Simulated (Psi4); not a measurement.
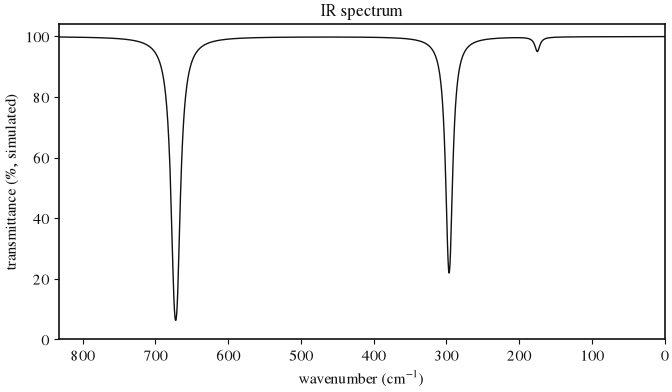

Unscaled harmonic wavenumbers and double-harmonic intensities, PBE0/def2-TZVP (dispersion D4), Psi4, at a geometry relaxed at this level, isolated molecule. Modes within 2 cm⁻¹ of each other count as one line, with their intensities summed. Lorentzian lines of 8 cm⁻¹ full width. Close modes add up in the curve.

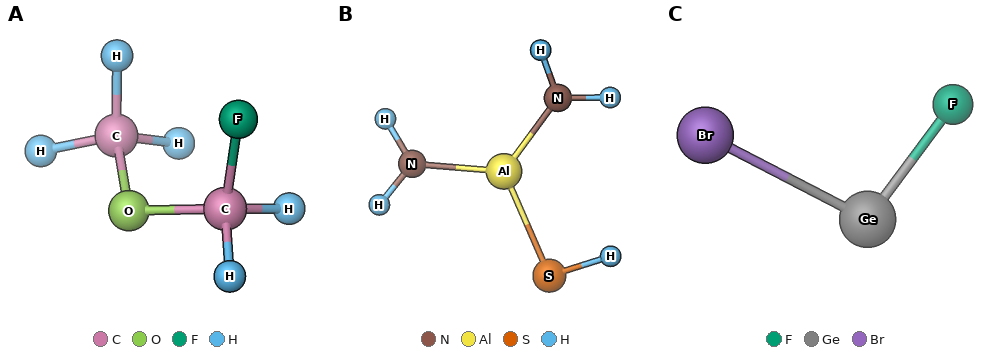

> Whose IR spectrum is this? Choose among the lettered structures.

Structure C, GeBrF, SMILES [F][Ge][Br], singlet. It has its most intense lines at 672.2 and 296.2 cm⁻¹.

Known limits of this run: closed-shell singlet; other spin states weren't compared here.

One of the runs behind this, made with Psi4 (3 atoms in its input), needed 41 s on 2 threads of Intel Xeon 6975P-C (Granite Rapids). Command: `psi4 input.dat output.dat -n 2`. The host was shared with other jobs, which can slow a run.
